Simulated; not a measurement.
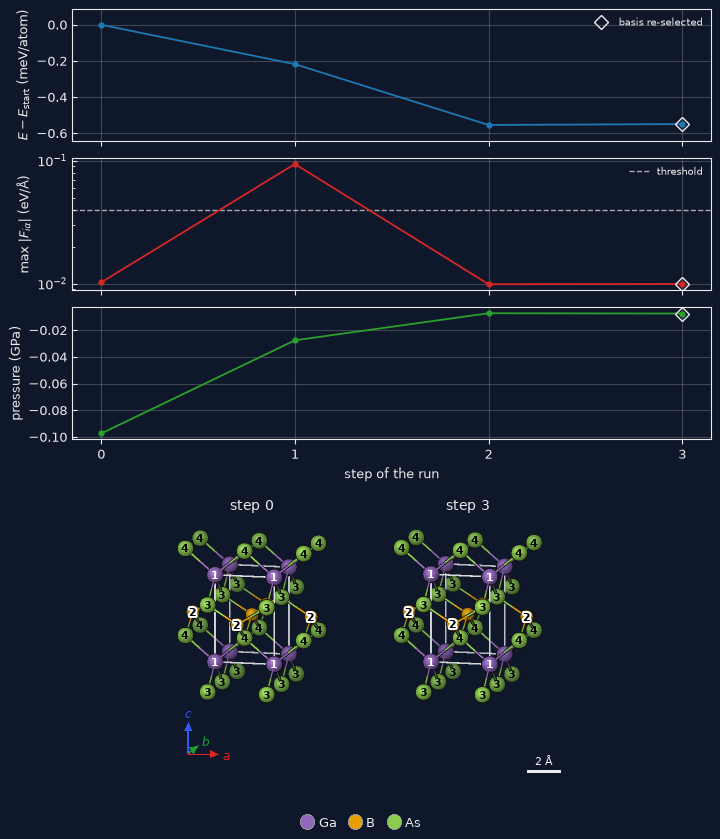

First and last geometry of a relaxation of crystalline GaBAs2 (a generated structure, set up in P-4m2) (coarse preliminary run), with the history of the run. The picture is a ball-and-stick view of the cell of the calculation, seen slightly off an axis.

Method: DFT PBE, scalar-relativistic, plane waves, PAW.

The input:
```yaml
crystal:
  lattice:
    - [3.706753217, 0.0, 0.0]
    - [0.0, 3.706753217, 0.0]
    - [0.0, 0.0, 5.3720759984]
  atoms:
    - { symbol: Ga, position: [0.0, 0.0, 0.0] }
    - { symbol: B, position: [0.5, 0.5, 0.5] }
    - { symbol: As, position: [0.0, 0.5, 0.7120770374] }
    - { symbol: As, position: [0.5, 0.0, 0.2879229626] }
basis:
  ecutwfc: 420
kpoints:
  mp_grid: { grid: [6, 6, 4] }
hamiltonian:
  xc: pbe
scf:
  occupations: { method: gaussian, width: 0.1 }
  lower_state_search: "off"
output:
  forces: true
  stress: true
  eigenvalues: true
relax:
  adjacent_minimum: "off"
  f_tol: 0.04
  max_steps: 70
  cell: { stress_tol: 0.4 }
```

Run as
```bash
dft run input.yaml --threads 1 --pin off --max-ram 2560MiB --backend cpu --events-out ev --progress --plain --runs-dir out
```

Question: What do the curves and the structures tell?

Answer: It converged. No atom moves by more than 0.005 Å relative to the cell. The volume changes by −0.1 %, with a = b 3.707 → 3.691 Å (−0.4 %), c 5.372 → 5.409 Å (+0.7 %). The space group stays P-4m2 (No. 115). After 2 accepted moves (3 points after the start) the energy has fallen by 0.5 meV per atom. Largest force component: 0.01 eV/Å at the start, 0.0099 eV/Å at the end. The pressure goes from −0.10 to −0.01 GPa. The SCF was repeated once at an unchanged geometry on a basis and grid sized afresh for the cell, which shifted the energy by less than 0.05 meV per atom at most.

```
step  E − E(0), meV/atom  largest force component, eV/Å  pressure, GPa  volume, Å³/atom                      note
   0                0.00                         0.0102          -0.10           18.453                          
   1               -0.22                         0.0938          -0.03           18.428                          
   2               -0.55                         0.0099          -0.01           18.426                          
   3               -0.55                         0.0099          -0.01           18.426  same geometry, new basis
```

Timing: the PBE cell relaxation behind this (4 atoms in its input) took 23 s of wall time on one thread of Intel Xeon Platinum 8259CL (Skylake/Cascade Lake), with a peak memory of 0.41 GiB. The host was shared, so the time is rough. The program was a development build.
